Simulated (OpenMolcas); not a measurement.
**One shape, several levels: AlH5S (SMILES [H][Al]([H])([H])<-[SH2])**

Aim: a comparison of 5 runs (BP86/STO-3G, TPSS/6-311+G**, MCPF/6-311G**, CCSD(T)/6-31G, CCSD(T)/ANO-R1) of AlH5S. 

The results are computed with OpenMolcas 26.06.

7 further runs of the same task are left out: 7 set aside as unsound or not needed.

## (1) The system as given

The species is AlH5S (7 atoms), meant as a singlet with charge 0. SMILES: `[H][Al]([H])([H])<-[SH2]`. The shape comes from GFN2-xTB, which is rough for such elements, and wasn't checked as a minimum.

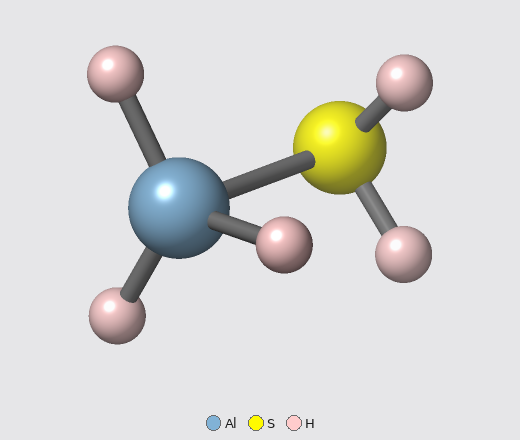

The structure, seen from a chosen angle (aluminium light blue, sulfur yellow, hydrogen pink).

## (2) Energy and forces at BP86/STO-3G (run 1)

File calc.inp:

```
* AlH5S Kohn-Sham DFT

&GATEWAY
  BASLIB=$CurrDir
  COORD
  7
  angstrom
  Al       0.129800      -0.221970      -1.011590
  S        0.151830      -0.251940       1.458910
  H        0.512600       1.030130       1.485280
  H       -1.145480       0.049310       1.476400
  H        1.682150      -0.187190      -1.188640
  H       -0.666140       1.139260      -1.046260
  H       -0.664760      -1.557600      -1.174090
  BASIS=STO-3G
  GROUP=NoSym

&SEWARD
  GRIDINPUT
  Grid=UltraFine
  End of Grid

&SCF
  KSDFT=2
  1.0 GGA_X_B88
  1.0 GGA_C_P86
  THRESHOLDS=1e-10 1e-07 1e-07 1e-05
  PRORBITALS=1

&ALASKA
```

The basis set STO-3G is read from a file made from the Basis Set Exchange's data (not shown).

The run is started by

```console
$ export MOLCAS_MEM=1860
$ pymolcas calc.inp > calc.log
```

Standard output:

```text
--- Start Module: gateway ---
[...]
--- Stop Module: gateway /rc=_RC_ALL_IS_WELL_ ---
[...]
      Basis functions           23
[...]
--- Start Module: scf ---
[...]
       Convergence after  12 Iterations
[...]
::    Total KS-DFT energy                            -636.2801151184
[...]
      Total spin, S                                     0.0000000000
[...]
      Total electronic charge=   34.000000
      Total            charge=   -0.000000
[...]
      Dipole Moment (debye):
      Origin of the operator (angstrom)=    0.1262   -0.2120    0.2953
                   X= -5.8820E-01               Y=  1.0117E+00               Z=  3.2153E+00           Total=  3.4217E+00
      Quadrupole Moment (debye*angstrom):
[...]
--- Stop Module: scf /rc=_RC_ALL_IS_WELL_ ---
[...]
--- Start Module: alaska ---
[...]
 *              Molecular gradients               *
 **************************************************
  Irreducible representation: a
 ------------------------------------------------------------------------------------------
                              X                       Y                       Z
 ------------------------------------------------------------------------------------------
  AL1               5.45344720845761E-04   -1.19138203205191E-03   -1.07279649970078E-02
  S2               -1.86287647154773E-02    3.13544846322991E-02    1.31218961395110E-02
  H3               -4.73750265880324E-03   -2.55293125680893E-02   -4.43688076300119E-03
  H4                2.47946248571420E-02   -8.18284256704227E-03   -4.50374468231324E-03
  H5                1.84859331609992E-02    4.29056225341104E-04    1.42682173760855E-03
  H6               -1.10527752474114E-02    1.89394698038252E-02    3.39513395007240E-03
  H7               -9.40686011726832E-03   -1.58194734942838E-02    1.72473861514444E-03
 ------------------------------------------------------------------------------------------
--- Stop Module: alaska /rc=_RC_ALL_IS_WELL_ ---
[...]
```

Wall time 6.9 s (1 thread of Arm Neoverse V2, shared host); peak memory 0.37 GiB.

## (3) Energy and forces at TPSS/6-311+G(d,p) (run 2)

File geom.xyz:

```xyz
7

Al     0.129800    -0.221970    -1.011590
S      0.151830    -0.251940     1.458910
H      0.512600     1.030130     1.485280
H     -1.145480     0.049310     1.476400
H      1.682150    -0.187190    -1.188640
H     -0.666140     1.139260    -1.046260
H     -0.664760    -1.557600    -1.174090
```

File test.input:

```
* AlH5S Kohn-Sham DFT

&GATEWAY
  BasLib=$CurrDir
  Coord=geom.xyz
  Basis=6-311pGss
  Group=NoSym

&SEWARD
  GridInput
  Grid=UltraFine
  End of Grid

&SCF
  KSDFT=2
  1.0 MGGA_X_TPSS
  1.0 MGGA_C_TPSS
  Thresholds=1e-10 1e-07 1e-07 1e-05
  PrOrbitals=0

&ALASKA
```

The basis set 6-311+G** is read from a file made from the Basis Set Exchange's data (not shown).

The run is started by

```console
$ export MOLCAS_MEM=1860
$ pymolcas test.input > test.log
```

Standard output:

```text
--- Start Module: gateway ---
[...]
--- Stop Module: gateway /rc=_RC_ALL_IS_WELL_ ---
[...]
      Basis functions           90
[...]
--- Start Module: scf ---
[...]
       Convergence after  13 Iterations
[...]
::    Total KS-DFT energy                            -643.6704333477
[...]
      Total spin, S                                     0.0000000000
[...]
      Total electronic charge=   34.000000
      Total            charge=   -0.000000
[...]
      Dipole Moment (debye):
      Origin of the operator (angstrom)=    0.1262   -0.2120    0.2953
                   X= -6.0067E-01               Y=  1.0349E+00               Z=  3.1951E+00           Total=  3.4118E+00
      Quadrupole Moment (debye*angstrom):
[...]
--- Stop Module: scf /rc=_RC_ALL_IS_WELL_ ---
[...]
--- Start Module: alaska ---
[...]
 *              Molecular gradients               *
 **************************************************
  Irreducible representation: a
 ------------------------------------------------------------------------------------------
                              X                       Y                       Z
 ------------------------------------------------------------------------------------------
  AL1               2.92944353686743E-04   -8.25026300617329E-04    2.17647910718277E-03
  S2               -6.64007031699221E-03    1.10678282024308E-02   -6.18507400873014E-03
  H3               -2.89929756815943E-03   -9.93601357837814E-03   -3.19520981240942E-03
  H4                1.02353154864163E-02   -2.29115055970475E-03   -3.24893833982234E-03
  H5               -8.91788666151427E-03   -2.39029745455477E-04    3.43229332322126E-03
  H6                3.25824221551185E-03   -5.49619643593413E-03    3.62132981818547E-03
  H7                4.67075249112403E-03    7.71958841767084E-03    3.39911991235442E-03
 ------------------------------------------------------------------------------------------
--- Stop Module: alaska /rc=_RC_ALL_IS_WELL_ ---
[...]
```

Wall time 31 s (1 thread of Arm Neoverse V2, shared host); peak memory 0.49 GiB.

Runs 3 to 4 aren't shown in full; the table further down has their settings and results.

## (4) A single-point energy at CCSD(T)/ANO-R1 (sfX2C, Cholesky decomposition) (run 5)

File mol.inp:

```
* AlH5S CCSD(T)

&GATEWAY
  COORD
  7
  bohr
  Al     0.24528645    -0.41946251    -1.91162805
  S      0.28691712    -0.47609760     2.75694034
  H      0.96867361     1.94666357     2.80677242
  H     -2.16464348     0.09318240     2.78999165
  H      3.17880280    -0.35373783    -2.24620406
  H     -1.25882216     2.15288938    -1.97714486
  H     -1.25621434    -2.94343741    -2.21870855
  BASIS = ANO-R1
  GROUP = NoSym

&SEWARD
  HIGH

&SCF
  PRORBITALS = 1 2

&CHCC
  FROZEN = 10

&CHT3
  FROZEN = 10
```

The run is started by

```console
$ export MOLCAS_MEM=1860
$ pymolcas mol.inp > mol.log
```

Standard output:

```text
--- Start Module: gateway ---
[...]
--- Stop Module: gateway /rc=_RC_ALL_IS_WELL_ ---
[...]
      Basis functions           61
[...]
       Convergence after  10 Iterations
[...]
::    Total SCF energy                               -643.8435065664
[...]
      Total spin, S                                     0.0000000000
[...]
      Total electronic charge=   34.000000
      Total            charge=   -0.000000
[...]
      Dipole Moment (debye):
      Origin of the operator (angstrom)=    0.1262   -0.2120    0.2953
                   X= -5.1903E-01               Y=  8.9991E-01               Z=  3.4030E+00           Total=  3.5580E+00
      Quadrupole Moment (debye*angstrom):
[...]
--- Start Module: chcc ---
[...]
--- Stop Module: chcc /rc=_RC_ALL_IS_WELL_ ---
[...]
--- Start Module: cht3 ---
[...]
--- Stop Module: cht3 /rc=_RC_ALL_IS_WELL_ ---
[...]
```

Wall time 14 s (1 thread of Arm Neoverse V2, shared host).

## (5) The series

```csv
run,level,task,integration grid,energy (Eh),dipole moment (D) of the reference,HOMO energy (eV),LUMO energy (eV),wall time
1,BP86/STO-3G,gradient,UltraFine,-636.280115,3.42,-3.56,3.77,6.9 s
2,TPSS/6-311+G**,gradient,UltraFine,-643.670433,3.41,-6.85,-1.33,31 s
3,MCPF/6-311G**,energy,–,-642.626009,3.29,-11.04,2.00,9 s
4,CCSD(T)/6-31G,energy,–,-642.350160,3.18,-11.11,2.36,2.9 s
5,"CCSD(T)/ANO-R1 (sfX2C, Cholesky decomposition)",energy,–,-644.119907,3.56,-11.12,1.53,14 s
```

## (6) Outcome

| quantity | value |
| --- | --- |
| run 5: total energy | -644.11991 Eh |
| run 5: dipole moment (mean-field density) | 3.56 D |
| run 5: HOMO energy (Hartree–Fock orbitals) | -11.12 eV |
| run 5: LUMO energy (Hartree–Fock orbitals) | 1.53 eV |
| run 5: HOMO–LUMO gap (Hartree–Fock orbitals) | 12.65 eV |
| run 5: correlation energy (10 core orbitals frozen) | -276.4 mEh |
| run 5: (T) correction | -5.58 mEh |

In words: Totals of different functionals can't be ranked against each other. Some runs of one species differ in core potentials or relativity; totals across that change don't compare. In run 1 the basis is minimal, so the values are rough. All runs together took 63 s, the longest 31 s.
